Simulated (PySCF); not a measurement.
C$_{2}$H$_{4}$O$_{4}$S: NMR shielding calculation

The run: NMR shielding calculation of C$_{2}$H$_{4}$O$_{4}$S (ethylene sulfate). Method and program: GIAO PBE0/pcSseg-1 NMR shielding, non-relativistic, IEF-PCM dichloromethane (PySCF 2.14.0).

The geometry comes from this level: GFN2-xTB, MD frame at 11934 fs, 300 K. Figures and captions count atoms from 1; the log counts them from 0 in places.

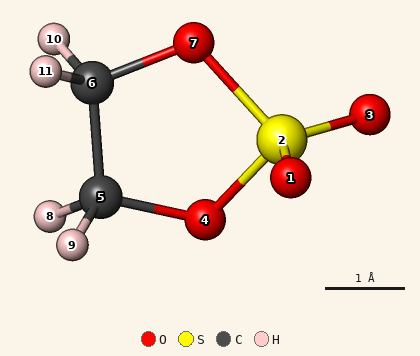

*The structure as given in the input (ball-and-stick view, seen at a tilt; atoms are numbered from 1 in the order of the input).*

Bond lengths as drawn: C–C 1.50 Å, C–H 1.10 to 1.13 Å, C–O 1.40 to 1.42 Å and O–S 1.42 to 1.68 Å.

Input
```
{"job": {"kind": "nmr", "xc": "PBE0", "basis": "pcSseg-1", "pop": false, "solvent": "dichloromethane"}, "charge": 0, "multiplicity": 1}
O     -1.578314     2.858247    -5.457080
S     -2.621492     2.151165    -4.798413
O     -4.015147     2.242074    -5.164084
O     -2.157040     0.610472    -4.767222
C     -1.193999     0.448651    -3.734858
C     -1.485710     1.433916    -2.645114
O     -2.399561     2.370645    -3.148102
H     -1.295209    -0.575618    -3.340383
H     -0.125623     0.557548    -4.094255
H     -1.975471     0.957760    -1.769539
H     -0.545610     1.891467    -2.302380
```

The first line tells a small driver script what to run in PySCF; the rest is the geometry in Å.

Command:
```bash
OMP_NUM_THREADS=1 python <driver script> task.json out
```

Output
```
coarse grid: 10624 points
cycle   1  E = -776.6780219397  dE =  2.017e+00  |g| = 1.227e+00  |ddm| = 3.384e+00
cycle   2  E = -776.2474998065  dE =  4.305e-01  |g| = 1.999e+00  |ddm| = 2.058e+00
cycle   3  E = -776.9320423312  dE = -6.845e-01  |g| = 1.944e-01  |ddm| = 1.370e+00
cycle   4  E = -776.9374490481  dE = -5.407e-03  |g| = 8.926e-02  |ddm| = 1.697e-01
cycle   5  E = -776.9387750063  dE = -1.326e-03  |g| = 1.054e-02  |ddm| = 5.079e-02
cycle   6  E = -776.9387931385  dE = -1.813e-05  |g| = 4.962e-03  |ddm| = 1.050e-02
cycle   7  E = -776.9387969935  dE = -3.855e-06  |g| = 1.614e-03  |ddm| = 3.621e-03
final grid: 100488 points
cycle   8  E = -777.0242857694  dE = -2.087e-05  |g| = 1.191e-02  |ddm| = 1.918e-02
cycle   9  E = -777.0242685110  dE =  1.726e-05  |g| = 1.544e-02  |ddm| = 1.503e-02
cycle  10  E = -777.0243101343  dE = -4.162e-05  |g| = 1.537e-03  |ddm| = 8.776e-03
cycle  11  E = -777.0243105357  dE = -4.014e-07  |g| = 3.775e-04  |ddm| = 1.281e-03
cycle  12  E = -777.0243105587  dE = -2.302e-08  |g| = 1.413e-04  |ddm| = 2.965e-04
cycle  13  E = -777.0243105621  dE = -3.424e-09  |g| = 3.275e-05  |ddm| = 1.038e-04
cycle  14  E = -777.0243105623  dE = -1.985e-10  |g| = 1.058e-05  |ddm| = 2.738e-05
```

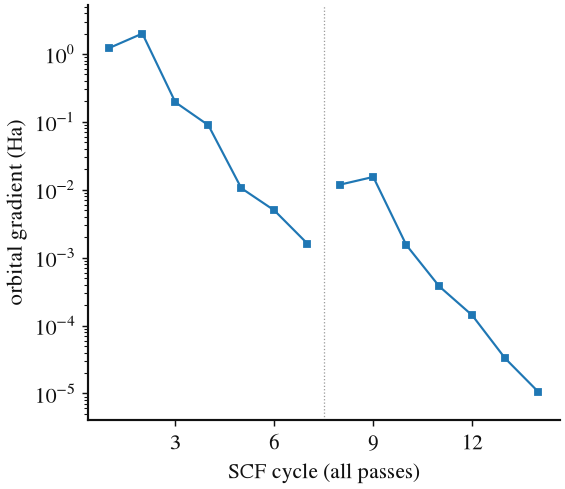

*Convergence of the self-consistent field: orbital gradient against the SCF cycle. The dotted line marks the change from a coarse to the final integration grid.*

The first 7 cycles use a coarse grid, the final grid takes over at cycle 8, and the field converges after 14 cycles in all.

```
converged SCF energy = -777.0243105623

GIAO shielding tensors (ppm)
atom      isotropic    diamagn.    paramagn.     s11        s22        s33       span
  0 O       87.781     392.195    -304.414     37.085     94.512    131.747     94.662
  1 S      132.416    1049.656    -917.240     32.500     54.250    310.499    277.999
  2 O       94.892     387.826    -292.934     39.752     74.523    170.401    130.648
  3 O      154.132     397.029    -242.897     10.322    145.585    306.489    296.167
  4 C      119.118     261.992    -142.873     86.833    100.673    169.849     83.016
  5 C      122.163     256.363    -134.200     94.788    104.336    167.365     72.577
  6 O      129.754     400.785    -271.030    -55.039    103.700    340.601    395.640
  7 H       26.421      35.266      -8.845     22.787     24.166     32.312      9.525
  8 H       26.157      33.186      -7.029     22.286     24.032     32.152      9.866
  9 H       26.506      36.480      -9.975     21.984     24.314     33.219     11.235
 10 H       26.811      36.676      -9.865     23.448     24.443     32.542      9.094
```

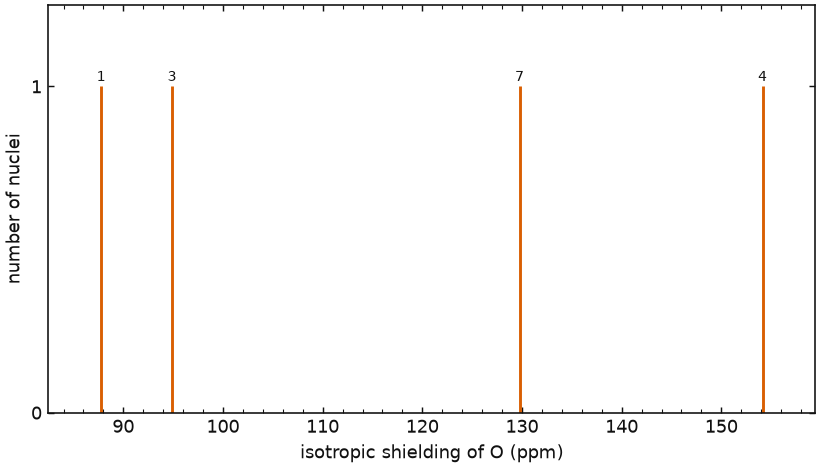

*Isotropic shieldings of the oxygen nuclei in this fixed geometry, labelled by atom number; shielding grows to the right, so chemical shift grows to the left.*

The least shielded is O1 (87.8 ppm), the most shielded O4 (154.1 ppm).

Results in brief

| quantity | value |
| --- | --- |
| outcome | converged |
| total energy | −777.024311 hartree |
| HOMO | −8.58 eV |
| LUMO | 0.11 eV |
| dipole moment | 6.26 D |
| isotropic shielding, O | 87.8 to 154.1 ppm |
| isotropic shielding, S | 132.4 ppm |
| isotropic shielding, C | 119.1 to 122.2 ppm |
| isotropic shielding, H | 26.2 to 26.8 ppm |
| hardware | 1 CPU thread, shared host |
| wall time | 21 s |
| peak memory | 0.8 GiB |

Hardware used: one thread of Arm Neoverse N1. The machine was shared with other jobs.
